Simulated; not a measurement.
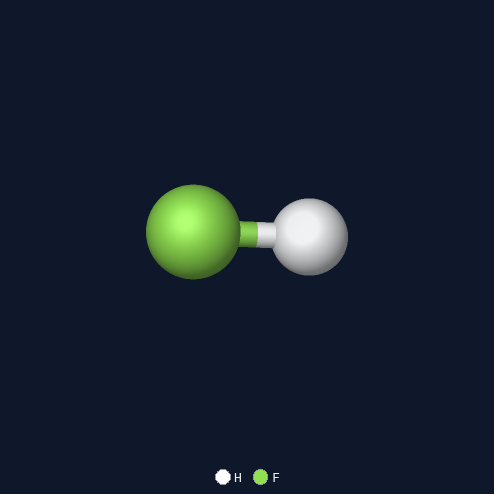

Computed geometry: PBE0-D4/def2-TZVP optimisation. Properties computed with RKS PBE0-D4/def2-TZVP.

What is the dipole moment?

Answer. 1.93 D.

Timing: the PBE0-D4/def2-TZVP relaxation behind this (2 atoms in its input) needed 0.91 s on 8 threads of Intel Xeon at 2.5 GHz. The host was shared, and the program was a development build.
